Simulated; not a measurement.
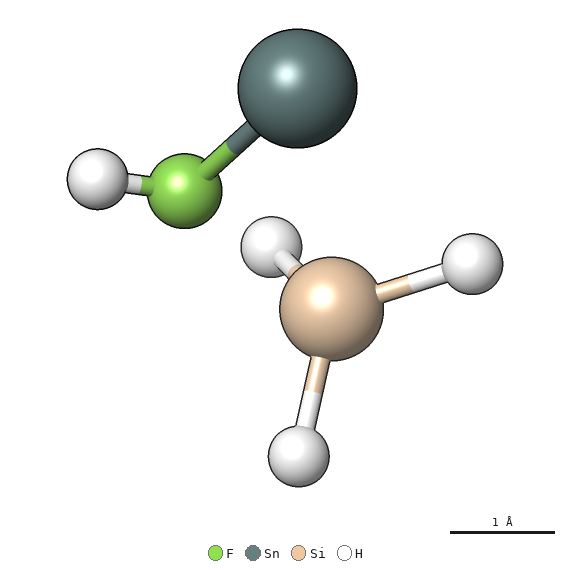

The picture shows the input geometry.

Input:

```yaml
crystal:
  periodic: [false, false, false]
  atoms:
    - {symbol: F, position_ang: [-0.713374, -1.105740, -0.198761]}
    - {symbol: Sn, position_ang: [-1.148551, -1.770348, 1.507601]}
    - {symbol: Si, position_ang: [0.702827, 1.087350, -0.018264]}
    - {symbol: H, position_ang: [-1.094729, -1.698361, -0.774494]}
    - {symbol: H, position_ang: [1.933136, 0.704327, -0.740607]}
    - {symbol: H, position_ang: [0.815951, 1.241187, 1.444041]}
    - {symbol: H, position_ang: [-0.164438, 2.055639, -0.720102]}
basis:
  gaussian: {orbitals: def2-SVP}
total_charge: 1
hamiltonian: {xc: pbe, dispersion: d4}
relax: {f_tol: 0.03, max_steps: 250}
```

Command:

```sh
dft run in.yaml --threads 2 --pin off --events-out ev --progress --plain --max-ram 4352MiB
```

Result (its end):

```
mean field -16471.99651826 eV, -605.3347069257 hartree, gradient 2.7e-5 eV, S^2 0.000000; 1 other end points of the search recorded, 0 dependent functions left out
the calculation of the forces begins
reference -16471.99655406 eV, -605.3347082413 hartree; 24, 24 occupied and 54, 54 virtual orbitals, 867 factors
Total energy: -16472.11365489 eV, -605.3390116177 hartree
Atom 0 at    -0.986127    -1.530674    -0.912640 Å, force     0.000153     0.000555     0.019494 eV/Å
Atom 1 at    -0.668204    -1.028528     1.419740 Å, force     0.002263     0.003042    -0.021431 eV/Å
Atom 2 at     0.693373     1.074258     0.460822 Å, force     0.012219     0.018768    -0.004643 eV/Å
Atom 3 at    -1.454431    -2.255830    -1.304074 Å, force    -0.000821    -0.001106    -0.004746 eV/Å
Atom 4 at     1.796469     0.508750    -0.392483 Å, force    -0.005141    -0.010235     0.000935 eV/Å
Atom 5 at     1.230644     1.886118     1.602964 Å, force    -0.001393    -0.002061     0.009756 eV/Å
Atom 6 at    -0.280901     1.859960    -0.374915 Å, force    -0.007279    -0.008963     0.000634 eV/Å
Dipole moment:    -0.293885    -0.455485    -0.222935 e Å
```

Run time: the run behind this (7 atoms in its input) needed 17 s on 2 threads of Arm Neoverse V1. The host was shared with other jobs. The program was a development build.
